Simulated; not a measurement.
**WS₂: geometry relaxation (part 1 of 2)**

The run: geometry relaxation of WS₂ (slab, 6 atoms in the cell). Method and program: DFT, PBE, dispersion d3bj, plane waves, PAW, PAW set soft_1, no spin polarisation.

The input holds or restrains some coordinates. Forces given for the steps count only the free coordinates.

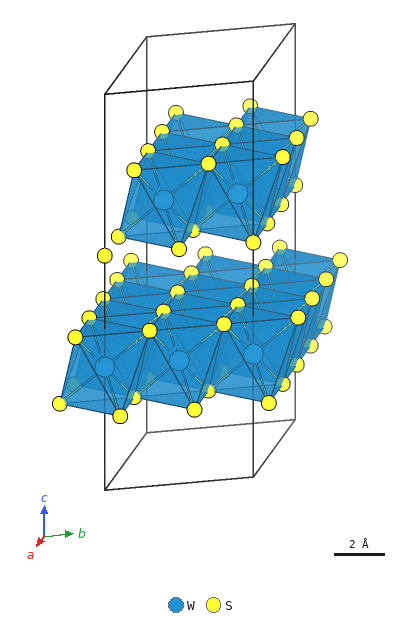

**Figure 1.** The structure as given in the input (polyhedral view of the 3 × 2 repeat of the cell, with the vacuum cut short, seen slightly off an axis; polyhedra are completed across the faces of the cell). An atom can appear more than once, as a periodic image.

## The input
```yaml
crystal:
  lattice:
    - [3.1686761328, 0.0, 0.0]
    - [-1.5843380664, 2.7441540274, 0.0]
    - [0.0, 0.0, 23.8714679869]
  atoms:
    - { symbol: W, position: [0.0, 0.0, 0.2552920972] }
    - { symbol: S, position: [0.3333333333, 0.6666666667, 0.3218503474] }
    - { symbol: S, position: [0.6666666667, 0.3333333333, 0.1885095631] }
    - { symbol: W, position: [0.3333333333, 0.6666666667, 0.5150733918] }
    - { symbol: S, position: [0.6666666667, 1.3333333333, 0.581855906] }
    - { symbol: S, position: [1.0, 1.0, 0.4485155521] }
kpoints:
  mp_grid: { grid: [12, 12, 1] }
hamiltonian:
  xc: pbe
  pseudopotentials: { kind: paw, paw: { folder: soft_1 } }
  dispersion: d3bj
scf:
  occupations: { method: gaussian, width: 0.1 }
output:
  forces: true
  eigenvalues: true
relax:
  adjacent_minimum: "off"
  f_tol: 0.001
  max_steps: 20
  constraints: [{ site: 2 }, { sites: [0, 1, 3, 4, 5], fix: xy }]
  max_displacement: 0.5
efield:
  axis: 3
  dipole_correction: true
  ramp_width: 0.04
```

Run on 1 thread of Intel Xeon @ 2.90GHz (Ice Lake), 32 GiB of memory available, shared host.

Launched with:
```bash
dft run input.yaml --threads 1 --pin off --max-ram 3072MiB --backend cpu --events-out ev --progress --plain --runs-dir out
```

## What the program printed
```
Engine: dft, x86_64-unknown-linux-gnu
Pseudopotentials: kind: paw
Pseudopotential: W, paw, valence charge 14, recommended cutoff 420 eV (normal), [file]
Pseudopotential: S, paw, valence charge 6, recommended cutoff 420 eV (normal), [file]
Functional definition: PBE
  parameter kappa = 0.804
  parameter beta = 0.06672455060314922
  exchange = pbe_x(kappa = kappa, mu = beta*pi^2/3)
  correlation = pbe_c(beta = beta)
Crystal: 6 atoms, lattice volume = 207.570 Å³
Basis set: ecut = 420 eV, 4027 PW (Γ), exchange–correlation on 48×48×320 points (8 copies of the dense FFT grid, shifted against one another)
Bands: 32, of which v1, the nominal top of the filled ones, is band 26 counted from 1 (25 counted from 0)
Symmetry: 6 space group operations
k-points: 19 of 144 (time reversal used)
Non-local potential: W, projectors of the file, l = 0: 3, l = 1: 2, l = 2: 2, l = 3: 1
Non-local potential: S, projectors of the file, l = 0: 2, l = 1: 2, l = 2: 1
PAW form: soft (Blöchl's): semilocal exchange-correlation on the pseudo side does not see the compensation charge
PAW one-centre angular grid: W, 590 points (default); XC on 64 Gauss nodes
PAW one-centre angular grid: S, 110 points (default); XC on 64 Gauss nodes
Initial density: superposition of atomic densities (neutral atoms: chi_scale 0, normalization atom)
Initial wavefunctions: pseudopotential atomic-orbital guess
Functional: x = pbe(κ = 0.804, μ = 0.2195149727645171), c = pbe(β = 0.06672455060314922)
SCF iter   1: F=—  HF=-24386.256669 eV  |F-HF|=—  |Δ(HF+E_count)|=         —  Δρ=3.38e-2  dr2=2.84e0  ethr=3.10e-3  p=-0.000 e·Å  D=-2.99e-7 V/Å  ΔV_dip=0.00 eV  dr2_dipole=4.32e-7  V_vac-E_F(+/−)=5.86/5.86 eV  ⟨swp⟩=9.6  Hψ=3656  notcnv=0
efield: sawtooth ramp at fractional position 0.8652 (placed from the atoms, in the widest stretch of the axis that holds none; the zero of the levels goes with the place), width 0.0400; the density the first Hamiltonian is built on has a dipole p = -0.000 e·Å; the dipole correction subtracts the counter field D = -2.99e-7 V/Å, which shifts the + side's vacuum level by +0.00 eV against the − side's; the planar-averaged density in the ramp window peaks in size at 4.9e-7 e/Å³
preconditioner: auto → LDOS  [metal: Δε(μ)=0.034 eV  Ē_g=8.353 eV  σ=0.100 eV  W_gap=0.19  n_scr=16 (ndim 8)  ℏωp=15.5 eV  f_vac=0.464  D(μ)=3.27/eV (n_scr^D=12)  β→1.0]
SCF iter   2: F=—  HF=-24385.706017 eV  |F-HF|=—  |Δ(HF+E_count)|=   5.51e-1  Δρ=1.63e-2  dr2=1.04e0  ethr=3.10e-3  p=-0.002 e·Å  D=-1.34e-3 V/Å  ΔV_dip=0.03 eV  dr2_dipole=6.30e-5  V_vac-E_F(+/−)=4.32/4.29 eV  ⟨swp⟩=3.7  Hψ=1789  notcnv=0  defer=21
SCF iter   3: F=—  HF=-24385.450324 eV  |F-HF|=—  |Δ(HF+E_count)|=   2.56e-1  Δρ=4.21e-3  dr2=6.57e-2  ethr=2.01e-3  p=0.000 e·Å  D=4.34e-4 V/Å  ΔV_dip=-0.01 eV  dr2_dipole=1.27e-5  V_vac-E_F(+/−)=5.03/5.04 eV  ⟨swp⟩=3.3  Hψ=1265  notcnv=0  defer=21
SCF iter   4: F=—  HF=-24385.432520 eV  |F-HF|=—  |Δ(HF+E_count)|=   1.78e-2  Δρ=1.01e-3  dr2=2.64e-3  ethr=1.26e-4  p=-0.000 e·Å  D=-7.75e-5 V/Å  ΔV_dip=0.00 eV  dr2_dipole=5.46e-7  V_vac-E_F(+/−)=4.90/4.90 eV  ⟨swp⟩=2.5  Hψ=1122  notcnv=0  defer=21
SCF iter   5: F=—  HF=-24385.432157 eV  |F-HF|=—  |Δ(HF+E_count)|=   3.63e-4  Δρ=1.61e-4  dr2=3.08e-5  ethr=5.08e-6  p=0.000 e·Å  D=6.85e-5 V/Å  ΔV_dip=-0.00 eV  dr2_dipole=7.04e-8  V_vac-E_F(+/−)=4.89/4.89 eV  ⟨swp⟩=3.2  Hψ=1320  notcnv=0  defer=21
SCF iter   6: F=—  HF=-24385.432102 eV  |F-HF|=—  |Δ(HF+E_count)|=   5.47e-5  Δρ=3.17e-5  dr2=2.10e-6  ethr=5.92e-8  p=-0.000 e·Å  D=-3.64e-5 V/Å  ΔV_dip=0.00 eV  dr2_dipole=3.46e-8  V_vac-E_F(+/−)=4.89/4.89 eV  ⟨swp⟩=2.8  Hψ=1272  notcnv=0  defer=21
SCF iter   7: F=—  HF=-24385.432103 eV  |F-HF|=—  |Δ(HF+E_count)|=   7.23e-7  Δρ=9.36e-6  dr2=2.75e-7  ethr=4.04e-9  p=0.000 e·Å  D=1.82e-5 V/Å  ΔV_dip=-0.00 eV  dr2_dipole=7.06e-10  V_vac-E_F(+/−)=4.89/4.89 eV  ⟨swp⟩=2.7  Hψ=1190  notcnv=0  defer=21
SCF iter   8: F=-24385.432103 eV  HF=-24385.432103 eV  |F-HF|=7.92e-9  |Δ(HF+E_count)|=   5.80e-8  Δρ=2.73e-6  dr2=2.03e-8  ethr=1.92e-10  p=-0.000 e·Å  D=-3.29e-6 V/Å  ΔV_dip=0.00 eV  dr2_dipole=1.97e-11  V_vac-E_F(+/−)=4.89/4.89 eV  ⟨swp⟩=12.8  Hψ=3532  notcnv=0
SCF 1 converged in 8 iterations: F = -24385.432103 eV  dr2 = 2.03e-8
  greatest PAW one-centre occupation: 0.999 electrons in one spin orbital (limit 2), on the W atom at site 3 (counted from 0), in its partial waves of l = 0
relax step   1: F+E_penalty+E_count = -24385.43210265 eV  Δ(F+E_penalty+E_count) = +0.000e0 eV  max|allowed force component| = 1.588e-1 eV/Å  Δτ_max = 0.0000 Å  (8 SCF iters, dr2 threshold 1.00e-7 eV, accepted)
Initial density: handed on by an earlier stage of this run
Initial wavefunctions: those handed on with the density
iter 1 solved again at ethr=1.88e-3 eV; its pass at ethr=3.10e-3 eV (dr2=9.75e-1 eV) is discarded
SCF iter   1: F=—  HF=-24385.599553 eV  |F-HF|=—  |Δ(HF+E_count)|=         —  Δρ=2.06e-2  dr2=9.56e-1  ethr=1.88e-3  p=-0.000 e·Å  D=-3.58e-6 V/Å  ΔV_dip=0.00 eV  dr2_dipole=1.16e-1  V_vac-E_F(+/−)=4.86/4.86 eV  ⟨swp⟩=1.0  Hψ=3758  notcnv=0  defer=8
efield: sawtooth ramp at fractional position 0.8652 (handed on by an earlier solve), width 0.0400; the density the first Hamiltonian is built on has a dipole p = -0.000 e·Å; the dipole correction subtracts the counter field D = -3.58e-6 V/Å, which shifts the + side's vacuum level by +0.00 eV against the − side's; the planar-averaged density in the ramp window peaks in size at 7.8e-7 e/Å³
preconditioner: auto → LDOS  [metal: Δε(μ)=0.036 eV  Ē_g=8.047 eV  σ=0.100 eV  W_gap=0.19  n_scr=16 (ndim 8)  ℏωp=15.5 eV  f_vac=0.492  D(μ)=2.47/eV (n_scr^D=10)  β→1.0]
SCF iter   2: F=—  HF=-24385.497731 eV  |F-HF|=—  |Δ(HF+E_count)|=   1.02e-1  Δρ=7.44e-3  dr2=1.65e-1  ethr=1.84e-3  p=0.011 e·Å  D=9.90e-3 V/Å  ΔV_dip=-0.24 eV  dr2_dipole=2.01e-3  V_vac-E_F(+/−)=4.68/4.91 eV  ⟨swp⟩=3.0  Hψ=1220  notcnv=0  defer=8
SCF iter   3: F=—  HF=-24385.442369 eV  |F-HF|=—  |Δ(HF+E_count)|=   5.54e-2  Δρ=2.58e-3  dr2=2.45e-2  ethr=3.17e-4  p=-0.004 e·Å  D=-3.88e-3 V/Å  ΔV_dip=0.09 eV  dr2_dipole=1.20e-3  V_vac-E_F(+/−)=4.99/4.90 eV  ⟨swp⟩=2.7  Hψ=1262  notcnv=0  defer=15
SCF iter   4: F=—  HF=-24385.434121 eV  |F-HF|=—  |Δ(HF+E_count)|=   8.25e-3  Δρ=4.17e-4  dr2=4.00e-4  ethr=4.71e-5  p=0.000 e·Å  D=2.67e-5 V/Å  ΔV_dip=-0.00 eV  dr2_dipole=2.83e-5  V_vac-E_F(+/−)=4.90/4.90 eV  ⟨swp⟩=2.5  Hψ=1094  notcnv=0  defer=15
SCF iter   5: F=—  HF=-24385.433919 eV  |F-HF|=—  |Δ(HF+E_count)|=   2.02e-4  Δρ=8.80e-5  dr2=2.76e-5  ethr=7.70e-7  p=0.000 e·Å  D=1.09e-4 V/Å  ΔV_dip=-0.00 eV  dr2_dipole=4.01e-6  V_vac-E_F(+/−)=4.90/4.90 eV  ⟨swp⟩=2.6  Hψ=1186  notcnv=0  defer=20
iter 6 did not close the SCF: its close was put off until two iterations running show no level that it waits for move by more than its bar (scf_convergence_deferred on its scf_iter line)
SCF iter   6: F=-24385.433926 eV  HF=-24385.433925 eV  |F-HF|=7.06e-7  |Δ(HF+E_count)|=   6.30e-6  Δρ=1.88e-5  dr2=6.83e-7  ethr=3.03e-9  p=0.000 e·Å  D=1.89e-4 V/Å  ΔV_dip=-0.00 eV  dr2_dipole=1.64e-7  V_vac-E_F(+/−)=4.90/4.90 eV  ⟨swp⟩=12.4  Hψ=3967  notcnv=0
iter 7 did not close the SCF: its close was put off until two iterations running show no level that it waits for move by more than its bar (scf_convergence_deferred on its scf_iter line)
SCF iter   7: F=-24385.433926 eV  HF=-24385.433926 eV  |F-HF|=2.60e-8  |Δ(HF+E_count)|=   1.19e-6  Δρ=4.52e-6  dr2=4.49e-8  ethr=1.31e-9  p=0.000 e·Å  D=2.19e-4 V/Å  ΔV_dip=-0.01 eV  dr2_dipole=3.13e-10  V_vac-E_F(+/−)=4.90/4.90 eV  ⟨swp⟩=3.3  Hψ=2426  notcnv=0
SCF iter   8: F=-24385.433926 eV  HF=-24385.433926 eV  |F-HF|=6.14e-9  |Δ(HF+E_count)|=   3.83e-8  Δρ=8.71e-7  dr2=1.76e-9  ethr=8.64e-11  p=0.000 e·Å  D=2.24e-4 V/Å  ΔV_dip=-0.01 eV  dr2_dipole=3.98e-11  V_vac-E_F(+/−)=4.90/4.90 eV  ⟨swp⟩=2.1  Hψ=2015  notcnv=0
SCF 2 converged in 8 iterations: F = -24385.433926 eV  dr2 = 1.76e-9
relax step   2: F+E_penalty+E_count = -24385.43392632 eV  Δ(F+E_penalty+E_count) = -1.824e-3 eV  max|allowed force component| = 3.031e-1 eV/Å  Δτ_max = 0.4395 Å  (8 SCF iters, dr2 threshold 1.58e-6 eV, accepted)
SCF iter   1: F=—  HF=-24385.468210 eV  |F-HF|=—  |Δ(HF+E_count)|=         —  Δρ=6.33e-3  dr2=7.26e-2  ethr=1.47e-3  p=0.000 e·Å  D=2.24e-4 V/Å  ΔV_dip=-0.01 eV  dr2_dipole=8.13e-4  V_vac-E_F(+/−)=4.90/4.91 eV  ⟨swp⟩=5.7  Hψ=1938  notcnv=0  defer=20
efield: sawtooth ramp at fractional position 0.8652 (handed on by an earlier solve), width 0.0400; the density the first Hamiltonian is built on has a dipole p = 0.000 e·Å; the dipole correction subtracts the counter field D = 2.24e-4 V/Å, which shifts the + side's vacuum level by -0.01 eV against the − side's; the planar-averaged density in the ramp window peaks in size at 4.3e-7 e/Å³
preconditioner: auto → LDOS  [metal: Δε(μ)=0.043 eV  Ē_g=8.018 eV  σ=0.100 eV  W_gap=0.24  n_scr=16 (ndim 8)  ℏωp=15.5 eV  f_vac=0.483  D(μ)=2.60/eV (n_scr^D=10)  β→1.0]
SCF iter   2: F=—  HF=-24385.457124 eV  |F-HF|=—  |Δ(HF+E_count)|=   1.11e-2  Δρ=2.05e-3  dr2=1.45e-2  ethr=1.40e-4  p=-0.002 e·Å  D=-1.43e-3 V/Å  ΔV_dip=0.03 eV  dr2_dipole=4.47e-4  V_vac-E_F(+/−)=4.92/4.89 eV  ⟨swp⟩=2.0  Hψ=1308  notcnv=0  defer=21
SCF iter   3: F=—  HF=-24385.453166 eV  |F-HF|=—  |Δ(HF+E_count)|=   3.96e-3  Δρ=7.97e-4  dr2=2.17e-3  ethr=2.79e-5  p=0.000 e·Å  D=3.93e-4 V/Å  ΔV_dip=-0.01 eV  dr2_dipole=1.21e-5  V_vac-E_F(+/−)=4.89/4.89 eV  ⟨swp⟩=2.4  Hψ=1051  notcnv=0  defer=21
SCF iter   4: F=—  HF=-24385.452298 eV  |F-HF|=—  |Δ(HF+E_count)|=   8.68e-4  Δρ=1.10e-4  dr2=2.50e-5  ethr=4.17e-6  p=-0.000 e·Å  D=-1.39e-4 V/Å  ΔV_dip=0.00 eV  dr2_dipole=2.33e-7  V_vac-E_F(+/−)=4.90/4.89 eV  ⟨swp⟩=3.2  Hψ=1163  notcnv=0  defer=21
SCF iter   5: F=-24385.452292 eV  HF=-24385.452292 eV  |F-HF|=1.05e-7  |Δ(HF+E_count)|=   6.16e-6  Δρ=2.16e-5  dr2=1.44e-6  ethr=1.10e-8  p=-0.000 e·Å  D=-2.59e-5 V/Å  ΔV_dip=0.00 eV  dr2_dipole=5.61e-8  V_vac-E_F(+/−)=4.89/4.89 eV  ⟨swp⟩=14.0  Hψ=3600  notcnv=0
SCF 3 converged in 5 iterations: F = -24385.452292 eV  dr2 = 1.44e-6
  greatest PAW one-centre occupation: 0.999 electrons in one spin orbital (limit 2), on the W atom at site 0 (counted from 0), in its partial waves of l = 0
relax step   3: F+E_penalty+E_count = -24385.45229218 eV  Δ(F+E_penalty+E_count) = -1.837e-2 eV  max|allowed force component| = 1.654e-2 eV/Å  Δτ_max = 0.1274 Å  (5 SCF iters, dr2 threshold 5.74e-6 eV, accepted)
SCF iter   1: F=—  HF=-24385.454731 eV  |F-HF|=—  |Δ(HF+E_count)|=         —  Δρ=2.17e-3  dr2=8.45e-3  ethr=1.57e-4  p=-0.000 e·Å  D=-2.63e-5 V/Å  ΔV_dip=0.00 eV  dr2_dipole=2.18e-4  V_vac-E_F(+/−)=4.89/4.89 eV  ⟨swp⟩=4.4  Hψ=1750  notcnv=0  defer=20
efield: sawtooth ramp at fractional position 0.8652 (handed on by an earlier solve), width 0.0400; the density the first Hamiltonian is built on has a dipole p = -0.000 e·Å; the dipole correction subtracts the counter field D = -2.63e-5 V/Å, which shifts the + side's vacuum level by +0.00 eV against the − side's; the planar-averaged density in the ramp window peaks in size at 9.1e-7 e/Å³
preconditioner: auto → LDOS  [metal: Δε(μ)=0.046 eV  Ē_g=8.007 eV  σ=0.100 eV  W_gap=0.25  n_scr=16 (ndim 8)  ℏωp=15.5 eV  f_vac=0.481  D(μ)=2.61/eV (n_scr^D=10)  β→1.0]
SCF iter   2: F=—  HF=-24385.453618 eV  |F-HF|=—  |Δ(HF+E_count)|=   1.11e-3  Δρ=7.19e-4  dr2=1.85e-3  ethr=1.62e-5  p=-0.000 e·Å  D=-2.71e-4 V/Å  ΔV_dip=0.01 eV  dr2_dipole=1.19e-4  V_vac-E_F(+/−)=4.90/4.90 eV  ⟨swp⟩=2.0  Hψ=1215  notcnv=0  defer=20
SCF iter   3: F=—  HF=-24385.453123 eV  |F-HF|=—  |Δ(HF+E_count)|=   4.95e-4  Δρ=2.76e-4  dr2=2.72e-4  ethr=3.56e-6  p=0.000 e·Å  D=1.79e-4 V/Å  ΔV_dip=-0.00 eV  dr2_dipole=7.23e-6  V_vac-E_F(+/−)=4.89/4.89 eV  ⟨swp⟩=2.4  Hψ=1061  notcnv=0  defer=20
SCF iter   4: F=—  HF=-24385.453032 eV  |F-HF|=—  |Δ(HF+E_count)|=   9.11e-5  Δρ=3.29e-5  dr2=2.27e-6  ethr=5.23e-7  p=-0.000 e·Å  D=-3.44e-5 V/Å  ΔV_dip=0.00 eV  dr2_dipole=3.32e-8  V_vac-E_F(+/−)=4.90/4.89 eV  ⟨swp⟩=3.3  Hψ=1251  notcnv=0  defer=20
SCF iter   5: F=—  HF=-24385.452950 eV  |F-HF|=—  |Δ(HF+E_count)|=   8.17e-5  Δρ=6.92e-6  dr2=1.75e-7  ethr=4.37e-9  p=-0.000 e·Å  D=-5.07e-6 V/Å  ΔV_dip=0.00 eV  dr2_dipole=2.68e-8  V_vac-E_F(+/−)=4.89/4.89 eV  ⟨swp⟩=2.6  Hψ=1188  notcnv=0  defer=20
SCF iter   6: F=-24385.452950 eV  HF=-24385.452950 eV  |F-HF|=3.02e-8  |Δ(HF+E_count)|=   1.45e-7  Δρ=1.83e-6  dr2=7.23e-9  ethr=3.29e-11  p=-0.000 e·Å  D=-1.39e-5 V/Å  ΔV_dip=0.00 eV  dr2_dipole=1.85e-10  V_vac-E_F(+/−)=4.89/4.89 eV  ⟨swp⟩=12.8  Hψ=3499  notcnv=0
SCF 4 converged in 6 iterations: F = -24385.452950 eV  dr2 = 7.23e-9
relax step   4: F+E_penalty+E_count = -24385.45295014 eV  Δ(F+E_penalty+E_count) = -6.580e-4 eV  max|allowed force component| = 9.514e-3 eV/Å  Δτ_max = 0.0415 Å  (6 SCF iters, dr2 threshold 1.71e-8 eV, accepted)
```

Cost: the run behind this (6 atoms in its input) took 43 s on one thread of Intel Xeon Platinum 8375C (Ice Lake). The machine was shared, so the time is rough. The program was a development build.
